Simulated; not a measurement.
# Sr on Pd(100): change of the work function

Aim: the work function of Pd(100) at several coverages of Sr (top site), and the dipole that each adsorbate carries.

Method: plane-wave DFT, PBE, built-in PAW.

**1. Starting point**

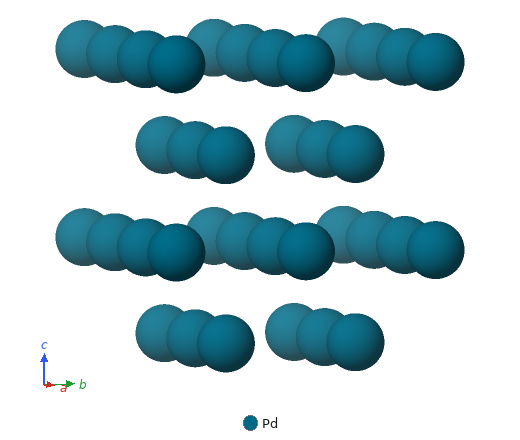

The starting structure, seen from the side, with the c axis up (palladium blue). 3×2×1 cells are drawn. Some periodic images of atoms are drawn too.

The cell holds 4 atoms: 4 Pd. Cell: a = 2.751 Å, b = 2.751 Å, c = 23.835 Å, α = 90.0°, β = 90.0°, γ = 90.0°. Vacuum lies along c.

**2. The clean slab**

The bare slab comes first, as the zero from which every change is counted. The two lowest layers are held at bulk places and the upper ones relax. The dipole correction removes the false field that a one-sided slab makes across the periodic vacuum, so each face gets a flat vacuum level of its own.

File input.yaml:

```yaml
crystal:
  lattice:
    - [2.7506453788, 0.0, 0.0]
    - [0.0, 2.7506453788, 0.0]
    - [0.0, 0.0, 23.835]
  atoms:
    - { symbol: Pd, position: [0.5, 0.5, 0.3775959723] }
    - { symbol: Pd, position: [0.0, 0.0, 0.4591986574] }
    - { symbol: Pd, position: [0.5, 0.5, 0.5408013426] }
    - { symbol: Pd, position: [0.0, 0.0, 0.6224040277] }
kpoints:
  mp_grid: { grid: [11, 11, 1] }
hamiltonian:
  xc: pbe
scf:
  occupations: { method: fermi_dirac, width: 0.1 }
  convergence: { dr2_threshold: 1.0e-08 }
efield:
  axis: 3
  dipole_correction: true
  ramp_position: 0.97
  ramp_width: 0.06
relax:
  f_tol: 0.02
  max_steps: 60
  constraints: [{ sites: [0, 1] }]
output:
  write_potential: true
  write_density: true
  volumetric_format: npy
```

Command:

```console
$ dft run input.yaml --threads 4 --pin off --max-ram 12288MiB --backend cpu --events-out ev --progress --plain --runs-dir out
```

Numbers of over 12 decimals in the logs are rounded to 6 here.

What it wrote:

```text
Engine: dft, x86_64-unknown-linux-gnu
Pseudopotentials: kind: paw
Pseudopotential: Pd, paw, valence charge 18, recommended cutoff 420 eV (normal), Pd.paw
Functional definition: PBE
  parameter kappa = 0.804
  parameter beta = 0.066725
  exchange = pbe_x(kappa = kappa, mu = beta*pi^2/3)
  correlation = pbe_c(beta = beta)
Crystal: 4 atoms, lattice volume = 180.337 Å³
Basis set: ecut = 420 eV, 3579 PW (Γ), exchange–correlation on 40×40×320 points (8 copies of the dense FFT grid, shifted against one another)
Bands: 44, of which v1, the nominal top of the filled ones, is band 36 counted from 1 (35 counted from 0)
Symmetry: 8 space group operations
k-points: 21 of 121
Non-local potential: Pd, projectors of the file, l = 0: 2, l = 1: 2, l = 2: 2, l = 3: 1
PAW form: soft (Blöchl's): semilocal exchange-correlation on the pseudo side does not see the compensation charge
PAW one-centre angular grid: Pd, 590 points (default); XC on 64 Gauss nodes
Initial density: superposition of atomic densities (neutral atoms: chi_scale 0, normalization atom), corrected by the library's trained network
Initial wavefunctions: pseudopotential atomic-orbital guess
Functional: x = pbe(κ = 0.804, μ = 0.219515), c = pbe(β = 0.066725)
SCF iter   1: F=—  HF=-27890.100199 eV  |F-HF|=—  |Δ(HF+E_count)|=         —  Δρ=8.21e-3  dr2=7.83e-1  ethr=1.77e-3  p=0.000 e·Å  D=2.38e-13 V/Å  ΔV_dip=-0.00 eV  dr2_dipole=9.42e-8  V_vac-E_F(+/−)=4.79/4.79 eV  ⟨swp⟩=8.6  Hψ=4200  notcnv=0  defer=8
efield: sawtooth ramp at fractional position 0.9700 (set: `efield.ramp_position`, or a place that a band, a saddle search or an elastic batch's reference lends), width 0.0600; the density the first Hamiltonian is built on has a dipole p = 0.000 e·Å; the dipole correction subtracts the counter field D = 2.38e-13 V/Å, which shifts the + side's vacuum level by -0.00 eV against the − side's; the planar-averaged density in the ramp window peaks in size at 7.1e-6 e/Å³
preconditioner: auto → LDOS  [metal: Δε(μ)=0.013 eV  Ē_g=7.035 eV  σ=0.100 eV  W_gap=0.03  n_scr=28 (ndim 8)  ℏωp=17.5 eV  f_vac=0.617  D(μ)=8.06/eV (n_scr^D=72)  β→1.0]
SCF iter   2: F=—  HF=-27890.084057 eV  |F-HF|=—  |Δ(HF+E_count)|=   1.61e-2  Δρ=7.04e-3  dr2=1.29e-1  ethr=1.09e-3  p=0.000 e·Å  D=1.61e-5 V/Å  ΔV_dip=-0.00 eV  dr2_dipole=1.70e-7  V_vac-E_F(+/−)=5.14/5.14 eV  ⟨swp⟩=2.7  Hψ=1230  notcnv=0  defer=26
SCF iter   3: F=—  HF=-27890.071520 eV  |F-HF|=—  |Δ(HF+E_count)|=   1.25e-2  Δρ=2.89e-3  dr2=7.72e-2  ethr=1.80e-4  p=0.000 e·Å  D=3.33e-6 V/Å  ΔV_dip=-0.00 eV  dr2_dipole=1.22e-8  V_vac-E_F(+/−)=5.03/5.03 eV  ⟨swp⟩=2.2  Hψ=1422  notcnv=0  defer=26
SCF iter   4: F=—  HF=-27890.069100 eV  |F-HF|=—  |Δ(HF+E_count)|=   2.42e-3  Δρ=7.04e-4  dr2=1.47e-3  ethr=1.07e-4  p=0.000 e·Å  D=1.05e-6 V/Å  ΔV_dip=-0.00 eV  dr2_dipole=3.63e-9  V_vac-E_F(+/−)=5.09/5.09 eV  ⟨swp⟩=1.7  Hψ=928  notcnv=0  defer=26
SCF iter   5: F=—  HF=-27890.069461 eV  |F-HF|=—  |Δ(HF+E_count)|=   3.61e-4  Δρ=2.45e-4  dr2=9.01e-5  ethr=2.05e-6  p=0.000 e·Å  D=2.99e-6 V/Å  ΔV_dip=-0.00 eV  dr2_dipole=3.05e-9  V_vac-E_F(+/−)=5.10/5.10 eV  ⟨swp⟩=2.0  Hψ=1383  notcnv=0  defer=26
SCF iter   6: F=—  HF=-27890.069655 eV  |F-HF|=—  |Δ(HF+E_count)|=   1.94e-4  Δρ=4.93e-5  dr2=6.36e-6  ethr=1.25e-7  p=0.000 e·Å  D=2.67e-7 V/Å  ΔV_dip=-0.00 eV  dr2_dipole=1.07e-10  V_vac-E_F(+/−)=5.09/5.09 eV  ⟨swp⟩=2.0  Hψ=1394  notcnv=0  defer=26
SCF iter   7: F=—  HF=-27890.069653 eV  |F-HF|=—  |Δ(HF+E_count)|=   2.35e-6  Δρ=2.18e-5  dr2=1.13e-6  ethr=8.83e-9  p=0.000 e·Å  D=2.15e-7 V/Å  ΔV_dip=-0.00 eV  dr2_dipole=4.79e-12  V_vac-E_F(+/−)=5.09/5.09 eV  ⟨swp⟩=2.8  Hψ=1609  notcnv=0  defer=26
SCF iter   8: F=—  HF=-27890.069653 eV  |F-HF|=—  |Δ(HF+E_count)|=   2.72e-7  Δρ=7.13e-6  dr2=1.40e-7  ethr=1.57e-9  p=0.000 e·Å  D=7.92e-8 V/Å  ΔV_dip=-0.00 eV  dr2_dipole=4.60e-13  V_vac-E_F(+/−)=5.09/5.09 eV  ⟨swp⟩=2.5  Hψ=1586  notcnv=0  defer=26
SCF iter   9: F=—  HF=-27890.069653 eV  |F-HF|=—  |Δ(HF+E_count)|=   1.32e-7  Δρ=2.66e-6  dr2=1.07e-8  ethr=1.94e-10  p=-0.000 e·Å  D=-2.42e-8 V/Å  ΔV_dip=0.00 eV  dr2_dipole=1.68e-13  V_vac-E_F(+/−)=5.09/5.09 eV  ⟨swp⟩=2.1  Hψ=1357  notcnv=0  defer=26
SCF iter  10: F=-27890.069653 eV  HF=-27890.069653 eV  |F-HF|=1.04e-8  |Δ(HF+E_count)|=   7.48e-8  Δρ=6.03e-7  dr2=5.83e-10  ethr=1.39e-11  p=-0.000 e·Å  D=-1.82e-9 V/Å  ΔV_dip=0.00 eV  dr2_dipole=2.53e-14  V_vac-E_F(+/−)=5.09/5.09 eV  ⟨swp⟩=9.1  Hψ=6019  notcnv=0
SCF 1 converged in 10 iterations: F = -27890.069653 eV  dr2 = 5.83e-10
  greatest PAW one-centre occupation: 0.999 electrons in one spin orbital (limit 2), on the Pd atom at site 3 (counted from 0), in its partial waves of l = 0
relax step   1: F+E_penalty+E_count = -27890.06965335 eV  Δ(F+E_penalty+E_count) = +0.000e0 eV  max|allowed force component| = 2.005e-1 eV/Å  Δτ_max = 0.0000 Å  (10 SCF iters, accepted)
Initial density: handed on by an earlier stage of this run
Initial wavefunctions: those handed on with the density
iter 1 solved again at ethr=1.93e-4 eV; its pass at ethr=3.10e-3 eV (dr2=1.39e-1 eV) is discarded
SCF iter   1: F=—  HF=-27890.110763 eV  |F-HF|=—  |Δ(HF+E_count)|=         —  Δρ=8.18e-3  dr2=1.58e-1  ethr=1.93e-4  p=-0.000 e·Å  D=-2.78e-7 V/Å  ΔV_dip=0.00 eV  dr2_dipole=7.53e-3  V_vac-E_F(+/−)=5.12/5.12 eV  ⟨swp⟩=2.0  Hψ=3630  notcnv=0  defer=25
efield: sawtooth ramp at fractional position 0.9700 (set: `efield.ramp_position`, or a place that a band, a saddle search or an elastic batch's reference lends), width 0.0600; the density the first Hamiltonian is built on has a dipole p = -0.000 e·Å; the dipole correction subtracts the counter field D = -2.78e-7 V/Å, which shifts the + side's vacuum level by +0.00 eV against the − side's; the planar-averaged density in the ramp window peaks in size at 2.3e-6 e/Å³
eigensolver tolerance schedule calibrated: the retry pair's looser diagonalisation under-reported the residual by θ = 0.12 (0.10/decade); ethr = c·dr2/N_el runs at the constant in force after the calibration composes with the one it found (an armed cap, an earlier calibration), c = 9.5e-2
preconditioner: auto → LDOS  [metal: Δε(μ)=0.018 eV  Ē_g=7.176 eV  σ=0.100 eV  W_gap=0.05  n_scr=28 (ndim 8)  ℏωp=17.5 eV  f_vac=0.612  D(μ)=8.11/eV (n_scr^D=72)  β→1.0]
SCF iter   2: F=—  HF=-27890.114996 eV  |F-HF|=—  |Δ(HF+E_count)|=   4.23e-3  Δρ=6.17e-3  dr2=1.85e-1  ethr=1.93e-4  p=0.010 e·Å  D=9.68e-3 V/Å  ΔV_dip=-0.23 eV  dr2_dipole=2.68e-2  V_vac-E_F(+/−)=4.87/5.10 eV  ⟨swp⟩=2.6  Hψ=1712  notcnv=0  defer=25
[...]
SCF iter   8: F=—  HF=-27890.081329 eV  |F-HF|=—  |Δ(HF+E_count)|=   6.22e-6  Δρ=2.36e-5  dr2=3.51e-6  ethr=2.11e-8  p=-0.000 e·Å  D=-1.80e-4 V/Å  ΔV_dip=0.00 eV  dr2_dipole=6.83e-8  V_vac-E_F(+/−)=5.11/5.10 eV  ⟨swp⟩=1.6  Hψ=960  notcnv=0  defer=26
SCF iter   9: F=—  HF=-27890.081327 eV  |F-HF|=—  |Δ(HF+E_count)|=   2.00e-6  Δρ=7.43e-6  dr2=2.67e-7  ethr=4.66e-9  p=-0.000 e·Å  D=-1.86e-4 V/Å  ΔV_dip=0.00 eV  dr2_dipole=7.99e-9  V_vac-E_F(+/−)=5.11/5.10 eV  ⟨swp⟩=1.7  Hψ=1059  notcnv=0  defer=26
SCF iter  10: F=—  HF=-27890.081328 eV  |F-HF|=—  |Δ(HF+E_count)|=   2.53e-7  Δρ=2.38e-6  dr2=3.83e-8  ethr=3.54e-10  p=-0.000 e·Å  D=-1.85e-4 V/Å  ΔV_dip=0.00 eV  dr2_dipole=1.97e-9  V_vac-E_F(+/−)=5.11/5.10 eV  ⟨swp⟩=1.9  Hψ=1214  notcnv=0  defer=26
SCF iter  11: F=-27890.081328 eV  HF=-27890.081328 eV  |F-HF|=3.14e-9  |Δ(HF+E_count)|=   2.79e-8  Δρ=1.00e-6  dr2=3.93e-9  ethr=1.33e-11  p=-0.000 e·Å  D=-1.84e-4 V/Å  ΔV_dip=0.00 eV  dr2_dipole=1.61e-11  V_vac-E_F(+/−)=5.11/5.10 eV  ⟨swp⟩=9.3  Hψ=6072  notcnv=0
SCF 2 converged in 11 iterations: F = -27890.081328 eV  dr2 = 3.93e-9
  greatest PAW one-centre occupation: 0.999 electrons in one spin orbital (limit 2), on the Pd atom at site 0 (counted from 0), in its partial waves of l = 0
relax step   2: F+E_penalty+E_count = -27890.08132775 eV  Δ(F+E_penalty+E_count) = -1.167e-2 eV  max|allowed force component| = 6.613e-2 eV/Å  Δτ_max = 0.1300 Å  (11 SCF iters, accepted)
SCF iter   1: F=—  HF=-27890.084828 eV  |F-HF|=—  |Δ(HF+E_count)|=         —  Δρ=2.33e-3  dr2=2.70e-2  ethr=1.35e-4  p=-0.000 e·Å  D=-1.84e-4 V/Å  ΔV_dip=0.00 eV  dr2_dipole=5.22e-3  V_vac-E_F(+/−)=5.10/5.09 eV  ⟨swp⟩=3.2  Hψ=1970  notcnv=0  defer=26
efield: sawtooth ramp at fractional position 0.9700 (set: `efield.ramp_position`, or a place that a band, a saddle search or an elastic batch's reference lends), width 0.0600; the density the first Hamiltonian is built on has a dipole p = -0.000 e·Å; the dipole correction subtracts the counter field D = -1.84e-4 V/Å, which shifts the + side's vacuum level by +0.00 eV against the − side's; the planar-averaged density in the ramp window peaks in size at 9.5e-7 e/Å³
preconditioner: auto → LDOS  [metal: Δε(μ)=0.006 eV  Ē_g=7.143 eV  σ=0.100 eV  W_gap=0.01  n_scr=28 (ndim 8)  ℏωp=17.5 eV  f_vac=0.612  D(μ)=8.11/eV (n_scr^D=72)  β→1.0]
SCF iter   2: F=—  HF=-27890.084498 eV  |F-HF|=—  |Δ(HF+E_count)|=   3.30e-4  Δρ=1.57e-3  dr2=1.23e-2  ethr=3.75e-5  p=-0.002 e·Å  D=-2.28e-3 V/Å  ΔV_dip=0.05 eV  dr2_dipole=1.91e-3  V_vac-E_F(+/−)=5.16/5.10 eV  ⟨swp⟩=2.0  Hψ=1605  notcnv=0  defer=26
SCF iter   3: F=—  HF=-27890.082605 eV  |F-HF|=—  |Δ(HF+E_count)|=   1.89e-3  Δρ=5.35e-4  dr2=1.42e-3  ethr=1.71e-5  p=0.000 e·Å  D=1.73e-4 V/Å  ΔV_dip=-0.00 eV  dr2_dipole=1.44e-4  V_vac-E_F(+/−)=5.10/5.10 eV  ⟨swp⟩=2.0  Hψ=1401  notcnv=0  defer=26
SCF iter   4: F=—  HF=-27890.082453 eV  |F-HF|=—  |Δ(HF+E_count)|=   1.52e-4  Δρ=1.64e-4  dr2=7.29e-5  ethr=1.97e-6  p=-0.000 e·Å  D=-4.63e-5 V/Å  ΔV_dip=0.00 eV  dr2_dipole=8.33e-6  V_vac-E_F(+/−)=5.10/5.10 eV  ⟨swp⟩=2.0  Hψ=1289  notcnv=0  defer=26
SCF iter   5: F=—  HF=-27890.082501 eV  |F-HF|=—  |Δ(HF+E_count)|=   4.84e-5  Δρ=3.43e-5  dr2=8.77e-6  ethr=1.01e-7  p=-0.000 e·Å  D=-1.04e-4 V/Å  ΔV_dip=0.00 eV  dr2_dipole=2.83e-6  V_vac-E_F(+/−)=5.10/5.10 eV  ⟨swp⟩=2.6  Hψ=1489  notcnv=0  defer=26
SCF iter   6: F=—  HF=-27890.082511 eV  |F-HF|=—  |Δ(HF+E_count)|=   9.53e-6  Δρ=1.63e-5  dr2=6.88e-7  ethr=1.22e-8  p=-0.000 e·Å  D=-1.01e-4 V/Å  ΔV_dip=0.00 eV  dr2_dipole=5.17e-8  V_vac-E_F(+/−)=5.10/5.10 eV  ⟨swp⟩=1.5  Hψ=1016  notcnv=0  defer=26
SCF iter   7: F=—  HF=-27890.082511 eV  |F-HF|=—  |Δ(HF+E_count)|=   5.42e-7  Δρ=8.26e-6  dr2=2.48e-7  ethr=9.55e-10  p=-0.000 e·Å  D=-1.19e-4 V/Å  ΔV_dip=0.00 eV  dr2_dipole=1.58e-9  V_vac-E_F(+/−)=5.10/5.10 eV  ⟨swp⟩=1.7  Hψ=1075  notcnv=0  defer=26
SCF iter   8: F=—  HF=-27890.082511 eV  |F-HF|=—  |Δ(HF+E_count)|=   1.22e-8  Δρ=3.59e-6  dr2=7.74e-8  ethr=3.44e-10  p=-0.000 e·Å  D=-1.33e-4 V/Å  ΔV_dip=0.00 eV  dr2_dipole=4.89e-10  V_vac-E_F(+/−)=5.10/5.10 eV  ⟨swp⟩=1.1  Hψ=904  notcnv=0  defer=26
SCF iter   9: F=-27890.082511 eV  HF=-27890.082511 eV  |F-HF|=1.41e-8  |Δ(HF+E_count)|=   2.13e-8  Δρ=1.76e-6  dr2=8.31e-9  ethr=1.39e-11  p=-0.000 e·Å  D=-1.33e-4 V/Å  ΔV_dip=0.00 eV  dr2_dipole=1.28e-11  V_vac-E_F(+/−)=5.10/5.10 eV  ⟨swp⟩=8.2  Hψ=6321  notcnv=0
SCF 3 converged in 9 iterations: F = -27890.082511 eV  dr2 = 8.31e-9
relax step   3: F+E_penalty+E_count = -27890.08251139 eV  Δ(F+E_penalty+E_count) = -1.184e-3 eV  max|allowed force component| = 2.316e-3 eV/Å  Δτ_max = 0.0327 Å  (9 SCF iters, accepted)
NSCF: frozen V_eff on 21 k-points
the band table was solved once a step of the walk had ended and its energy, with any forces and stress, was formed, with the checks that follow a solve (5161 applications of the Hamiltonian). They found nothing against the state; the energy, forces and stress were not computed again (output.eigenvalues in the input reference)
WARN: The input density's exchange-correlation potential varies sharply where the density is thin. Do not read a vacuum level from v_tot or v_xc, or from such a field of the output density. On a cell that repeats whose density bears no net charge and no dipole along the vacuum's axis use v_es (v_loc + v_h of the components); under efield.dipole_correction with no amplitude use v_es + v_field, which holds any external [...]
SCF converged after 9 iterations
Free energy (F): -27890.082511 eV
Harris-Foulkes:  -27890.082511 eV  (|F-HF|=1.41e-8)
Internal energy: -27889.825125 eV  (E = F + TS)
E sigma→0 (E₀):  -27889.953818 eV
Entropy (-TS):   -0.257386 eV (-64.347 meV/atom)
Fermi energy:    3.056890 eV
Dipole field:    D = -0.000128 V/Å  (p = -0.000128 e·Å, saw-weighted, corrected)
Work function:   Φ+ = 5.1043 eV   Φ− = 5.1013 eV
Levels:          The Fermi level and band energies are counted from a zero that moves with the ramp; work functions are not
--- Per-component energies (eV) ---
  E_band       = -1731.108550
  E_kinetic    = 2053.375065
  E_local      = -119246.367252  (includes V_loc(G=0)·N_el)
  E_nonlocal   = 870.754070
  E_hartree    = 58376.764925
  E_xc         = -671.926310
  E_vxc        = -842.552198  (∫ρ·V_xc dr)
  E_paw        = -15002.313894  (= ΣΔE_a)
  E_vpaw       = -1319.837400  (= ΣTr[D̂ρ^β])
  E_aug_tail   = 0.000880  (compensation charges beyond the density's cutoff)
  E_efield     = 0.000000  (sawtooth field / dipole correction)
  E_vefield    = 0.000363  (∫n·V_field dr)
  E_ewald      = 45729.887390
  E_smearing   = -0.257386  (= −TS)
  E_closure    = -0.000000  (closes the sum)
  Σ components = -27890.082511   (vs F -27890.082511, Δ=0.00e0)
--- Forces (eV/Å), atoms counted from 1 ---
  atom   1  Pd     0.00000000     0.00000000    -0.18792885
  atom   2  Pd     0.00000000     0.00000000     0.18365840
  atom   3  Pd    -0.00000000     0.00000000     0.00231610
  atom   4  Pd    -0.00000000     0.00000000     0.00198819
  max |Σ_I F_I| component: 3.38e-5 eV/Å
--- Band table (eV; the first three rows and the last of 21) ---
  k-point 0: bands = [... 32 lower, 2.4691, 2.5271, 2.5271, 2.9198, 3.0495, 3.1533, 3.1533, 4.1603, ... 4 higher]
  k-point 1: bands = [... 32 lower, 2.2537, 2.2677, 2.7047, 2.7875, 2.9094, 2.9680, 3.1910, 4.5967, ... 4 higher]
  k-point 2: bands = [... 32 lower, 1.9790, 2.1076, 2.5826, 2.6164, 2.9631, 3.1693, 3.2981, 5.4608, ... 4 higher]
  k-point 20: bands = [... 32 lower, 3.2075, 3.2851, 3.5512, 3.6043, 7.0416, 7.8978, 9.1471, 10.0848, ... 4 higher]
--- Relaxed structure (3 steps of the walk, 3 accepted, 0 SCFs on fresh bases) ---
  F+E_penalty+E_count = -27890.08251139 eV   max|allowed force component| = 2.316e-3 eV/Å
  atoms:
    - { symbol: Pd, position: [0.5, 0.5, 0.377596] }
    - { symbol: Pd, position: [0.0, 0.0, 0.459199] }
    - { symbol: Pd, position: [0.5, 0.5, 0.543317] }
    - { symbol: Pd, position: [0, 0.0, 0.626484] }
```

Run time: 12 s. Hardware: 4 threads of Intel Xeon Platinum 8375C at 2.90GHz (Ice Lake), shared host; peak memory 0.59 GiB.

Step by step:

| step | energy less that of the first step (eV) | largest force component (eV/Å) |
| --- | --- | --- |
| 1 | 0.0000 | 0.2005 |
| 2 | -0.0117 | 0.0661 |
| 3 | -0.0129 | 0.0023 |

The run keeps the 8 symmetry operations that it works with, so distortions that break them were not tested.

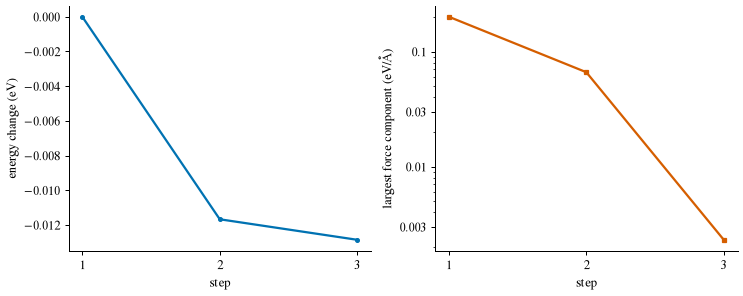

Energy and largest force along the relaxation.

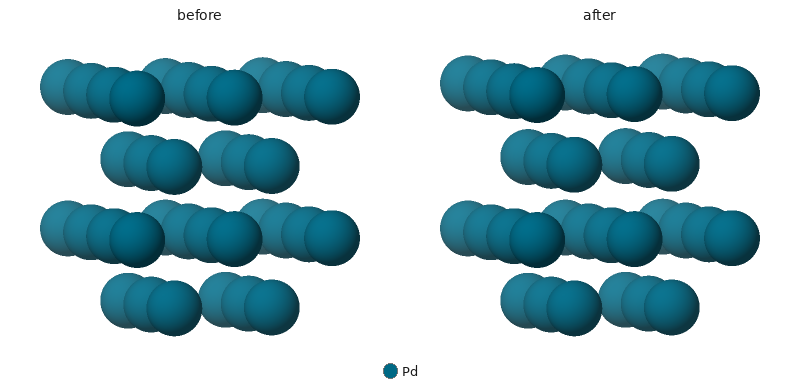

The structure before and after the relaxation, drawn at the same scale.

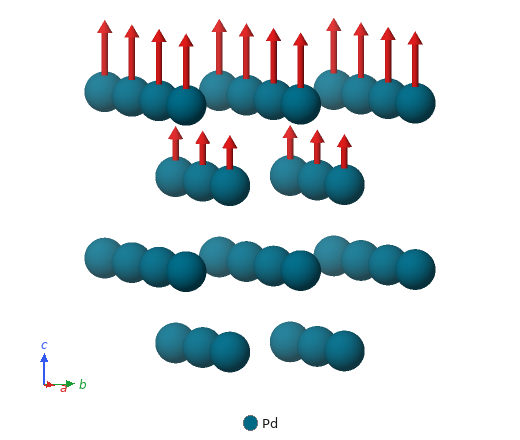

Displacements in the relaxation, exaggerated; the longest in the cell stands for 0.10 Å. 3×2×1 cells are drawn. Some periodic images of atoms are drawn too.

The atoms that moved most (Å):

| atom | dx | dy | dz | length |
| --- | --- | --- | --- | --- |
| Pd4 | 0.000 | 0.000 | 0.097 | 0.097 |
| Pd3 | 0.000 | 0.000 | 0.060 | 0.060 |

Numbers from this step:

```yaml
energy_at_zero_smearing: -27889.9538 eV
work_function_upper_face: 5.104 eV
dipole_along_the_normal: -1.28e-4 e·Å
```

Running mean over 1.945 Å of the planar mean; the ramp of the sawtooth is left out. The electron's electrostatic potential energy less the Fermi level by z:

| z (Å) | electron's electrostatic potential energy less the Fermi level (eV) |
| --- | --- |
| 4 | 5.10 |
| 6 | 5.06 |
| 8 | -1.67 |
| 10 | -8.46 |
| 12 | -8.02 |
| 14 | -8.05 |
| 16 | -0.965 |
| 18 | 5.07 |
| 20 | 5.10 |

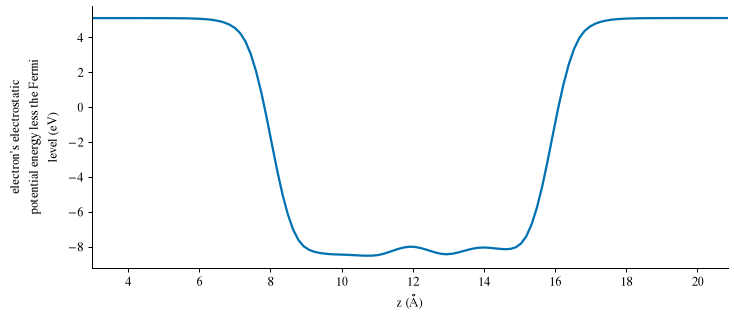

Electron's electrostatic potential energy less the Fermi level, plotted against z.

The relaxation took 3 steps and lowered the energy by 0.013 eV; the largest force on the free atoms ends at 0.0023 eV/Å.

The work function of the upper face is 5.10 eV.

[end of part 1 of 5]

[Logs are printed without paths, hosts, clocks, repeated set-up lines and the standing remarks that a program may print on its own settings, such as how far it seeks lower states.]

[Hosts, paths, dates, database ids (printed as entryN), source tags and the programs' standing remarks are cut or masked in the printed files.]

[Maps of the electrostatic potential energy from the program leave out the sawtooth potential of an applied field or a dipole correction, so their vacuum need not be flat; planar profiles and work functions include it.]
